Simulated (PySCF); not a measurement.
# Run report: Si2H4SCl (charge +1), single-point calculation

Si2H4SCl, charge +1, computed with MP2/def2-SVP, RHF (PySCF 2.14.0).

The geometry is that of the parent species in another charge or spin state. The geometry comes from this level: GFN2-xTB.

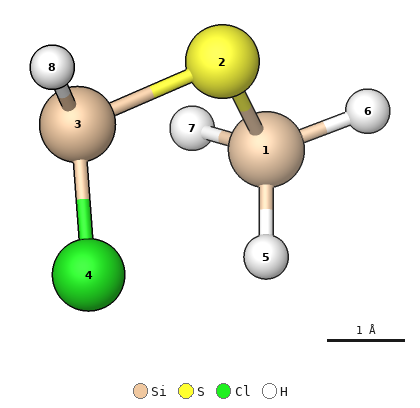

*The structure as given in the input (ball-and-stick view, seen at a tilt; atoms are numbered from 1 in the order of the input).*

Bond lengths as drawn: Cl–Si 2.03 Å, H–Si 1.45 to 1.46 Å and S–Si 2.15 to 2.16 Å.

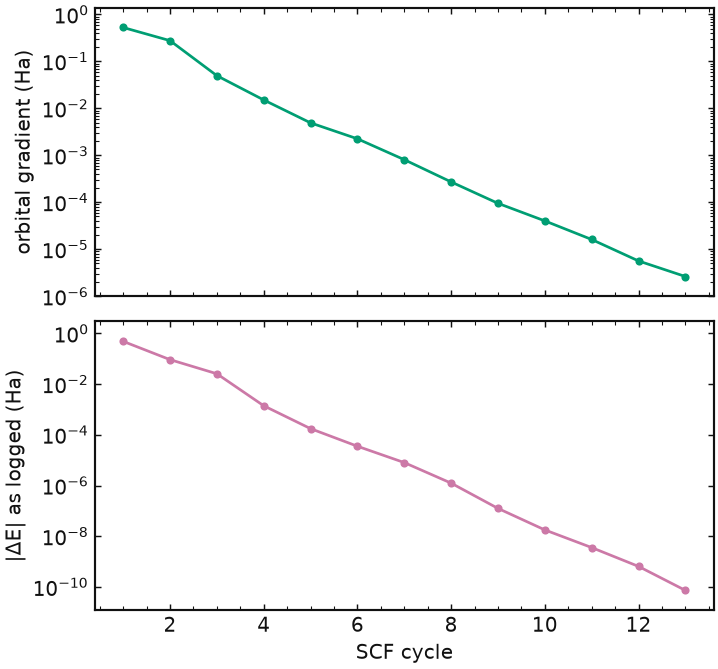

*Convergence of the self-consistent field: orbital gradient and size of the energy change against the SCF cycle.*

The residual falls at every step.

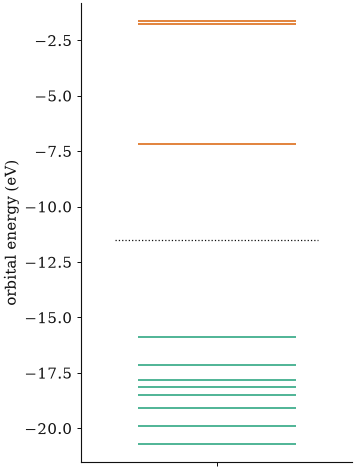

*Orbital energies near the frontier (SCF reference); the dotted line parts filled from empty levels, and levels within 0.02 eV of each other stand side by side.*

Highest filled −15.88 eV, lowest empty −7.16 eV, 8.72 eV apart.

The input that produced these results follows, with the program's output.

### Input (input.py)
```python
from pyscf import gto, mp

system = gto.M(
    atom=[
    ('Si', (-0.668190, 1.360740, -0.170880)),
    ('S', (0.313710, 0.096520, 1.271460)),
    ('Si', (0.388830, -1.840730, 0.327070)),
    ('Cl', (1.408190, -1.780800, -1.426110)),
    ('H', (0.066140, 1.284420, -1.425420)),
    ('H', (-0.591760, 2.671370, 0.450650)),
    ('H', (-2.029030, 0.860730, -0.317100)),
    ('H', (1.112110, -2.652250, 1.290320)),
],
    verbose=4,
    charge=1,
    spin=0,
    max_memory=1860,
    basis='def2-svp',
)

mf = system.RHF()
mf.conv_tol = 1e-10
mf.kernel()
if not mf.converged:
    mf = mf.newton().run(mf.mo_coeff, mf.mo_occ)

pt = mp.MP2(mf, frozen=10).run()
energy = pt.e_tot
print('E = %.10f Eh' % energy)
```

Launch command:
```bash
OMP_NUM_THREADS=1 python input.py
```

### What the program printed
```
PySCF version 2.14.0

[INPUT] num. atoms = 8
[INPUT] num. electrons = 64
[INPUT] charge = 1
[INPUT] spin (= nelec alpha-beta = 2S) = 0
[INPUT] symmetry False subgroup None
[INPUT] Mole.unit = angstrom
[INPUT] Symbol           X                Y                Z      unit          X                Y                Z       unit  Magmom
[INPUT]  1 Si    -0.668190000000   1.360740000000  -0.170880000000 AA   -1.262696099173   2.571425926741  -0.322916400166 Bohr   0.0
[INPUT]  2 S      0.313710000000   0.096520000000   1.271460000000 AA    0.592825982537   0.182396365543   2.402711178339 Bohr   0.0
[INPUT]  3 Si     0.388830000000  -1.840730000000   0.327070000000 AA    0.734782209015  -3.478475569271   0.618072723561 Bohr   0.0
[INPUT]  4 Cl     1.408190000000  -1.780800000000  -1.426110000000 AA    2.661093431351  -3.365224282625  -2.694957323503 Bohr   0.0
[INPUT]  5 H      0.066140000000   1.284420000000  -1.425420000000 AA    0.124986485879   2.427202028914  -2.693653412478 Bohr   0.0
[INPUT]  6 H     -0.591760000000   2.671370000000   0.450650000000 AA   -1.118264331473   5.048157677379   0.851605078035 Bohr   0.0
[INPUT]  7 H     -2.029030000000   0.860730000000  -0.317100000000 AA   -3.834310998526   1.626543967197  -0.599232154100 Bohr   0.0
[INPUT]  8 H      1.112110000000  -2.652250000000   1.290320000000 AA    2.101583320390  -5.012026113878   2.438351413049 Bohr   0.0

nuclear repulsion = 325.619933730382
number of shells = 44
number of NR pGTOs = 172
number of NR cGTOs = 92
basis = def2-svp
ecp = {}

******** <class 'pyscf.scf.hf.RHF'> ********
method = RHF
initial guess = minao
damping factor = 0
level_shift factor = 0
DIIS = <class 'pyscf.scf.diis.CDIIS'>
diis_start_cycle = 1
diis_space = 8
diis_damp = 0
SCF conv_tol = 1e-10
SCF conv_tol_grad = None
SCF max_cycles = 50
direct_scf = True
direct_scf_tol = 1e-13
Set gradient conv threshold to 1e-05
Initial guess from minao.
init E= -1436.89489883039
  HOMO = -0.316336800931086  LUMO = -0.122269174431277  gap/eV = 5.28085
cycle= 1 E= -1436.40891330966  delta_E= 0.486  |g|= 0.526  |ddm|= 2.68
  HOMO = -0.596075663664821  LUMO = -0.35422896508262  gap/eV = 6.58098
cycle= 2 E= -1436.50131077433  delta_E= -0.0924  |g|= 0.276  |ddm|= 1.05
  HOMO = -0.591410531097082  LUMO = -0.273192890632233  gap/eV = 8.65914
cycle= 3 E= -1436.52688870885  delta_E= -0.0256  |g|= 0.0496  |ddm|= 0.39
  HOMO = -0.579051410300287  LUMO = -0.263561662783543  gap/eV = 8.58491
cycle= 4 E= -1436.52829143596  delta_E= -0.0014  |g|= 0.0151  |ddm|= 0.0917
  HOMO = -0.583529454261141  LUMO = -0.263273103564666  gap/eV = 8.71462
cycle= 5 E= -1436.52846666166  delta_E= -0.000175  |g|= 0.00491  |ddm|= 0.033
  HOMO = -0.583217479351381  LUMO = -0.263359469104528  gap/eV = 8.70378
cycle= 6 E= -1436.52850207026  delta_E= -3.54e-05  |g|= 0.00225  |ddm|= 0.0157
  HOMO = -0.583615489707372  LUMO = -0.263190302526874  gap/eV = 8.71921
cycle= 7 E= -1436.52851009094  delta_E= -8.02e-06  |g|= 0.000809  |ddm|= 0.00853
  HOMO = -0.583633343601998  LUMO = -0.263059882316082  gap/eV = 8.72325
cycle= 8 E= -1436.5285113326  delta_E= -1.24e-06  |g|= 0.000272  |ddm|= 0.00379
  HOMO = -0.583659892790292  LUMO = -0.263058885196844  gap/eV = 8.72400
cycle= 9 E= -1436.5285114574  delta_E= -1.25e-07  |g|= 9.53e-05  |ddm|= 0.00123
  HOMO = -0.583659262622142  LUMO = -0.26305863657103  gap/eV = 8.72399
cycle= 10 E= -1436.52851147514  delta_E= -1.77e-08  |g|= 4.03e-05  |ddm|= 0.000457
  HOMO = -0.583663095796983  LUMO = -0.263061243686086  gap/eV = 8.72402
cycle= 11 E= -1436.5285114787  delta_E= -3.56e-09  |g|= 1.62e-05  |ddm|= 0.000212
  HOMO = -0.58366229933777  LUMO = -0.2630590750304  gap/eV = 8.72406
cycle= 12 E= -1436.52851147934  delta_E= -6.43e-10  |g|= 5.66e-06  |ddm|= 9.55e-05
  HOMO = -0.583662282055532  LUMO = -0.263059483920522  gap/eV = 8.72405
cycle= 13 E= -1436.52851147941  delta_E= -7.28e-11  |g|= 2.64e-06  |ddm|= 2.88e-05
  HOMO = -0.583662068711775  LUMO = -0.263059014652296  gap/eV = 8.72405
Extra cycle  E= -1436.52851147942  delta_E= -1.07e-11  |g|= 1.6e-06  |ddm|= 7.23e-06
converged SCF energy = -1436.52851147942

******** <class 'pyscf.mp.mp2.RMP2'> ********
nocc = 22, nmo = 82
frozen orbitals 10
E(RMP2) = -1436.99862797816  E_corr = -0.470116498737845
E(SCS-RMP2) = -1436.99872870686  E_corr = -0.470217227435391
E_corr(same-spin) = -0.108372197365411
E_corr(oppo-spin) = -0.361744301372434
E = -1436.9986279782 Eh
```

### Results in brief

| quantity | value |
| --- | --- |
| outcome | converged |
| total energy | −1436.998628 hartree |
| SCF energy | −1436.528511 hartree |
| correlation energy | −0.470116 hartree |
| basis functions | 92 |
| HOMO of the SCF reference | −15.88 eV |
| LUMO of the SCF reference | −7.16 eV |
| hardware | 1 thread of Arm Neoverse V1, 24 GiB of memory available, shared host |
| wall time | 2.6 s |
| peak memory | 0.24 GiB |

Also noted for this run: dipole of an ion depends on the origin.
